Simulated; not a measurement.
CH₇NSi···SiH₄

Input file:

```
crystal:
  periodic: [false, false, false]
  atoms:
    - { symbol: Si, position_ang: [-0.8287, 0.0987, -0.5619] }
    - { symbol: C, position_ang: [-0.8607, -0.7159, 1.458] }
    - { symbol: H, position_ang: [-0.9688, -1.0165, -1.5106] }
    - { symbol: H, position_ang: [-2.2873, 0.4359, -0.4053] }
    - { symbol: "N", position_ang: [-0.3568, 1.754, -0.6443] }
    - { symbol: H, position_ang: [0.195, -0.5089, 0.5641] }
    - { symbol: Si, position_ang: [1.7135, -0.4436, -0.5372] }
    - { symbol: H, position_ang: [-0.1072, -1.0535, 2.174] }
    - { symbol: H, position_ang: [-1.3961, 0.0977, 1.9301] }
    - { symbol: H, position_ang: [-1.5359, -1.5448, 1.2918] }
    - { symbol: H, position_ang: [-1.0488, 2.4666, -0.8023] }
    - { symbol: H, position_ang: [0.5473, 2.045, -0.9753] }
    - { symbol: H, position_ang: [2.1088, -0.1312, -1.9176] }
    - { symbol: H, position_ang: [2.1774, -1.826, -0.3457] }
    - { symbol: H, position_ang: [2.6483, 0.3424, 0.2822] }
basis:
  gaussian: { orbitals: "6-31G*" }
hamiltonian:
  xc: pbe
  dispersion: d4
relax:
  f_tol: 0.15
  max_steps: 25
  restrain:
    - { distance: [0, 6], at: 3.52, k: 30.0 }
    - { distance: [5, 1], at: 2.37, k: 30.0 }
    - { distance: [0, 1], at: 1.87, k: 30.0 }
    - { distance: [5, 6], at: 1.42, k: 30.0 }
output:
  orbitals: {}
```

Launched as:

```sh
dft run input.yaml --threads 2 --pin off --max-ram 3072MiB --backend cpu --events-out ev --progress --plain --runs-dir out
```

The fields are those of the run's last geometry, not of the input's.

Not at a stationary point (largest force 1.2 eV/Å).

The calculation used an electronic-structure code, RKS PBE-D4/6-31G*.

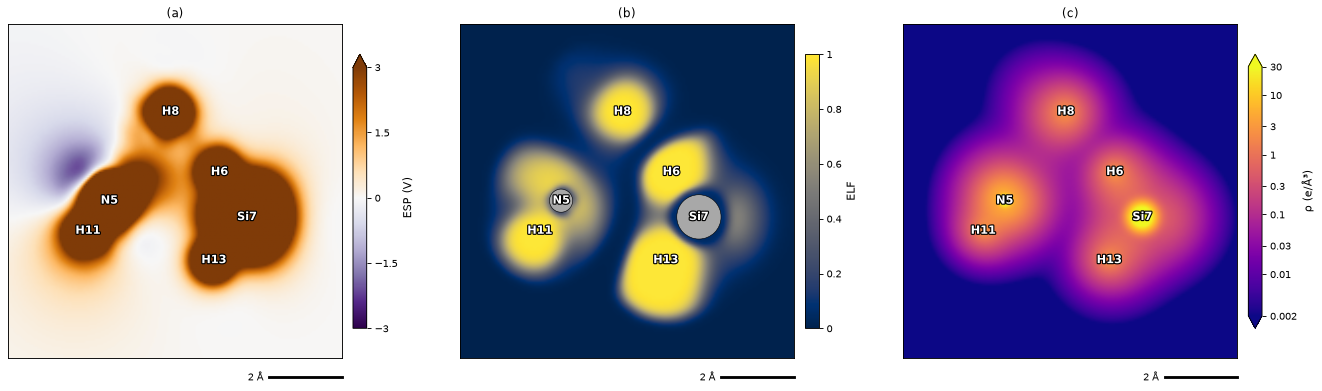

Figure 1. (a) electrostatic potential; (b) electron localisation function; (c) total electron density on the plane of atoms H6, Si7 and H13. Grey discs cover the atomic cores in the ELF map.

Question: What do the fields say about this system?

Answer:
- The plane passes through N, H and Si nuclei.
- N–H (1.02 Å): ρ at the midpoint is about 2.7 e/Å³; the ELF climbs to about 1 towards the hydrogen, as it does in any bond to H; a covalent bond by its length.
- Si–H (1.45 Å): ρ is about 0.81 e/Å³ halfway; the ELF climbs to about 1 towards the hydrogen.
- The ELF also peaks beside N5, away from the bonds: lone-pair regions.
- Outside the dense part of the complex the potential is most negative (−2.1 V) near N5.

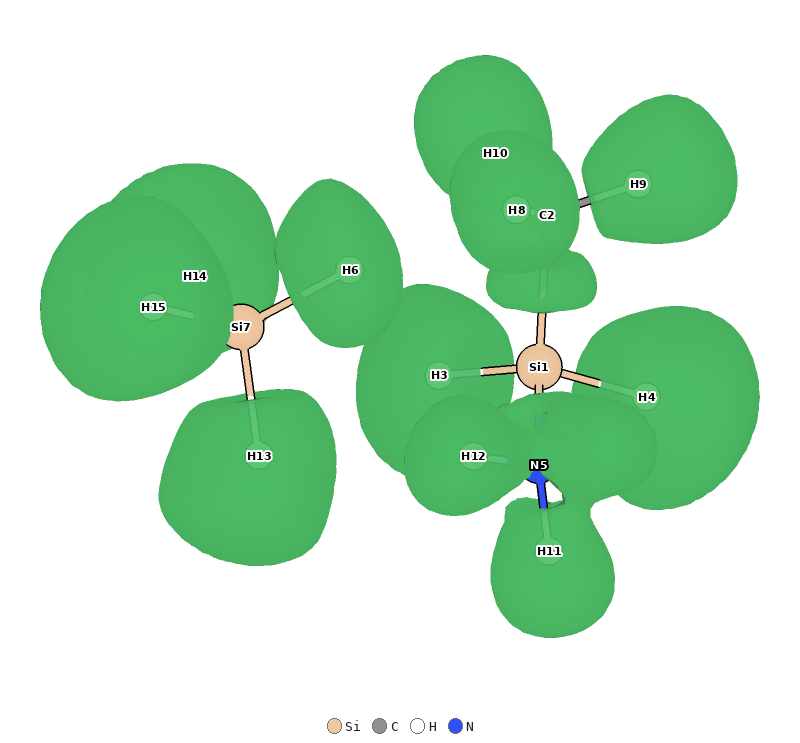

Figure 2. Isosurface of the ELF at 0.8 (green), seen across its widest extent. Only the valence region is drawn (cores and ρ < 0.01 e/Å³ removed).

Question: What do the ELF domains correspond to?

Answer: At this value the surface marks out one region between bonded C–Si atoms (shared pairs), nine regions around hydrogen nuclei and one joined region spread over several atoms (H, N), in which their bonds and any lone pairs are merged. Along the contacts the grid gives the following. Si1···H6 (2.66 Å): the ELF dips to about 0.05 between them. Si–N (1.75 Å): the ELF peaks at about 0.90 between the atoms (a shared but strongly polarised pair).

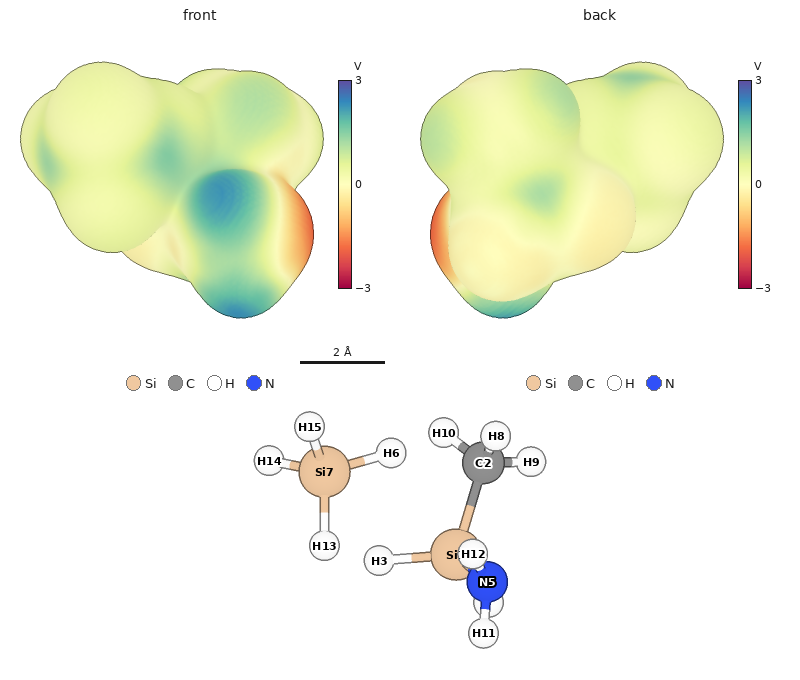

Figure 3. The molecular electrostatic potential painted on the density surface at 0.004 e/bohr³, seen from the front and from behind; red is negative and blue positive. The bare structure is drawn below in the same view.

Question: Where is the surface potential most negative and most positive?

Answer: The most negative region (about −1.8 V, or −42 kcal/mol for a unit charge) lies over N5, the most positive (about +2.2 V, or +51 kcal/mol for a unit charge) over H11 and H12. N5 is a likely acceptor of a hydrogen bond.

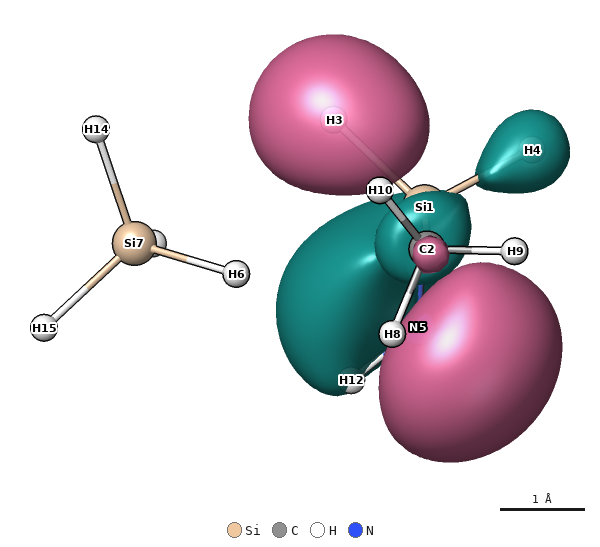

Figure 4. The HOMO at ±0.08 Å⁻³ᐟ² (teal and pink are the two phases), seen from one side.

Question: Where does this orbital lie, and at what energy?

Answer: By Hirshfeld shares it lies mainly on N5 (about 65 %) and H3 (about 10 %). Its energy is −5.62 eV.

Run time: the PBE-D4/6-31G* relaxation behind this (15 atoms in its input) took 43 s of wall time on 2 threads of Arm Neoverse V1, with a peak memory of 0.14 GiB. The host was shared with other jobs. The program was a development build.
